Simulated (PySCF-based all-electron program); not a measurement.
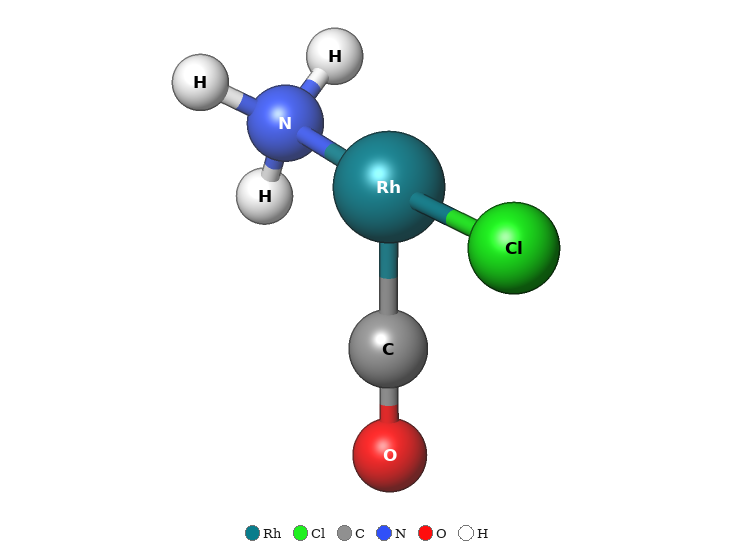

Source: calculation with PySCF-based all-electron program.

Rendered structure (ball-and-stick style). Every bond is drawn as one stick, whatever its order.

Charge 0, singlet. Geometry: a fixed input geometry, not necessarily a minimum.

What does the picture show?

Formula CH₃ClNORh. Coordination: 1 Rh T-shaped; 1 C linear; 1 N tetrahedral.
